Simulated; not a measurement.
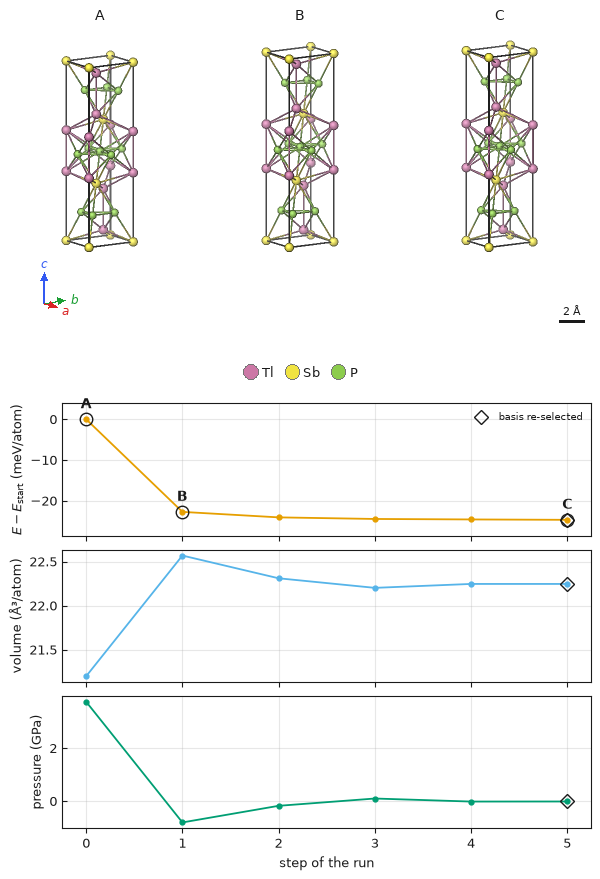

Frames of a relaxation of a crystal of Tl2SbP3 (built on the Li2GaCu3-166 type type), marked on the history of the run. A ball-and-stick model of the conventional cell (3 times the calculation's cell), seen slightly off an axis. Lengths and directions refer to the drawn axes.

These are results of DFT, r2SCAN+rVV10, plane waves, PAW, not measurements.

The input:
```yaml
crystal:
  lattice:
    - [2.7473324045, 1.5861731033, 4.8650392119]
    - [-2.7473324045, 1.5861731033, 4.8650392119]
    - [0.0, -3.1723462065, 4.8650392119]
  atoms:
    - { symbol: Tl, position: [0.6147431806, 0.6147431806, 0.6147431806] }
    - { symbol: Tl, position: [0.3852568194, 0.3852568194, 0.3852568194] }
    - { symbol: Sb, position: [0.0, 0.0, 0.0] }
    - { symbol: P, position: [0.0, 0.5, 0.0] }
    - { symbol: P, position: [0.5, 0.0, 0.0] }
    - { symbol: P, position: [0.0, 0.0, 0.5] }
kpoints:
  mp_grid: { grid: [6, 6, 6] }
hamiltonian:
  xc: r2scan
  dispersion: rvv10
scf:
  occupations: { method: fermi_dirac, width: 0.03 }
relax:
  f_tol: 0.01
  cell: {}
  max_steps: 120
```

Command:
```bash
dft run input.yaml --threads 2 --pin off --max-ram 2211MiB --backend cpu --events-out ev --progress --plain --runs-dir out
```

> Describe the path.

After 4 accepted moves (5 points after the start) the energy has fallen by 24.7 meV per atom. Largest force component: 0.24 eV/Å at the start, 0.0039 eV/Å at the end. The pressure goes from 3.75 to −0.01 GPa. The SCF was repeated once at an unchanged geometry on a basis and grid sized afresh for the cell, which shifted the energy by 0.1 meV per atom at most. The largest moves relative to the cell, 0.015 Å, are those of Tl1 and Tl2. Tl2 goes along −c. Sb and P stay in place. Cell: a = b 5.495 → 5.475 Å (−0.4 %), c 14.595 → 15.427 Å (+5.7 %). Volume +4.9 %. Among the contacts that change: Tl1–Tl2 3.349 → 3.570 Å, Sb3–P4 2.904 → 3.018 Å, Tl1–P4 3.218 → 3.268 Å, Tl1–Tl2 (another image) 3.516 → 3.530 Å. The space group stays R-3m (No. 166). Energy changes below include the shifts from bases selected anew. From step 0 to 1: Tl atoms move most (0.05 Å), volume +6.5 %, energy −22.7 meV per atom. From step 1 to 5: Tl atoms move most (0.03 Å), volume −1.4 %, energy −1.9 meV per atom.

Timing: the r2SCAN+rVV10 relaxation behind this (6 atoms in its input) needed 64 s of wall time on 2 threads of Arm Neoverse V2, with a peak memory of 1.1 GiB. The host was shared, and the program was a development build.
